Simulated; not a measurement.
```
Y Ge Os
1.0
     6.91276    0.00000    0.00000
     0.00000    6.91276    0.00000
     0.00000    0.00000    6.91276
Y Ge Os
6 8 2
Direct
  0.00000 0.00000 0.50000
  0.50000 0.50000 0.00000
  0.00000 0.50000 0.00000
  0.50000 0.00000 0.50000
  0.50000 0.00000 0.00000
  0.00000 0.50000 0.50000
  0.25000 0.25000 0.25000
  0.75000 0.75000 0.75000
  0.25000 0.25000 0.75000
  0.75000 0.75000 0.25000
  0.25000 0.75000 0.25000
  0.75000 0.25000 0.75000
  0.75000 0.25000 0.25000
  0.25000 0.75000 0.75000
  0.00000 0.00000 0.00000
  0.50000 0.50000 0.50000
```

Space group Im-3m; a structure generated by program, which may or may not match a known phase; spin-polarised.

The calculation used DFT PBE, scalar-relativistic, plane waves, PAW.

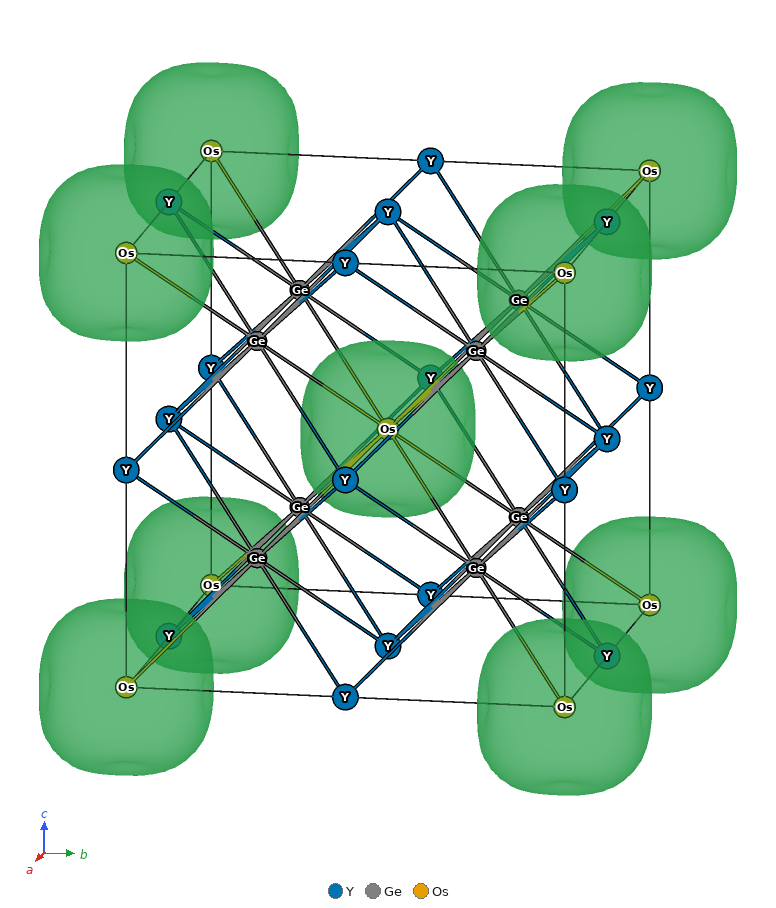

Y$_{3}$Ge$_{4}$Os. Isosurfaces of the spin density at +0.015 (green) and −0.015 e/Å³ (red), seen slightly off an axis. Sticks mark near contacts.

The density is the valence pseudo-density of a PAW calculation; it isn't the true density close to the nuclei.

> Describe the spin distribution.

The largest spin moments sit on Os: +1.0 μB (×2) in one cell of 16 atoms, with smaller moments on other sites: Y (up to +0.05 μB) and Ge (up to +0.05 μB): parallel main moments, as the calculation's own cell holds one site of this kind. The cell of the calculation (8 atoms) carries 1.7 μB of net spin moment. Only one sign reaches the isovalue.

The PBE cell relaxation behind this (8 atoms in its input) took 6.2 min (wall time) on one thread of Intel Xeon at 2.5 GHz (Skylake/Cascade Lake), with a peak memory of 0.83 GiB. Command: `dft run input.yaml --threads 1 --pin off --max-ram 2560MiB --backend cpu --events-out ev --progress --plain --runs-dir out`. The host was shared, and the program was a development build.
